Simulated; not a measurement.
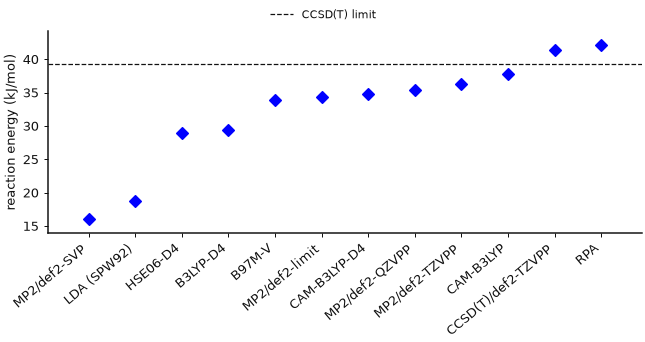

Electronic reaction energy of CH₃LiS ([Li][S]C) + C₂H₈O₂Si (CO[SiH2]OC) → CH₃LiO ([Li][O]C) + C₂H₈OSSi (CO[SiH2]SC) (SMILES in brackets) at several levels (functionals in def2-TZVPP unless a basis is named), isolated molecules at PBE0-D4 triple-zeta geometries, minima by their frequencies, no zero-point or thermal terms. The line is frozen-core CCSD(T) at the basis limit (MP2 extrapolated from triple and quadruple zeta, plus CCSD(T) less MP2 in a smaller set). RPA holds a correlation term that converges slowly with the basis, so part of the distance to the limit is basis error. No dispersion term is added to CAM-B3LYP. The distance of MP2/def2-SVP, MP2/def2-QZVPP, MP2/def2-TZVPP and CCSD(T)/def2-TZVPP to the limit includes basis error.

What do zero-point energy and temperature add?

Zero-point change −1.9 kJ/mol; at 298.15 K and 1 bar the CCSD(T) limit plus thermal terms gives an enthalpy of reaction of 37.1 and a free energy of 44.4 kJ/mol (harmonic PBE0-D4 modes, ideal gas).

Give the values.

```csv
level,kJ/mol,less CCSD(T) limit
MP2/def2-SVP,16.0,−23.3
LDA (SPW92),18.7,−20.6
HSE06-D4,28.9,−10.4
B3LYP-D4,29.4,−9.9
B97M-V,33.8,−5.5
MP2/def2-limit,34.3,−5.1
CAM-B3LYP-D4,34.8,−4.6
MP2/def2-QZVPP,35.4,−3.9
MP2/def2-TZVPP,36.3,−3.0
CAM-B3LYP,37.8,−1.6
CCSD(T)/def2-TZVPP,41.4,2.0
RPA,42.1,2.8
CCSD(T) limit,39.3,0.0
```

Known limits of this run: outer-core shells are correlated without core-valence functions, which makes the correlated values less sure; one conformer of each flexible molecule.
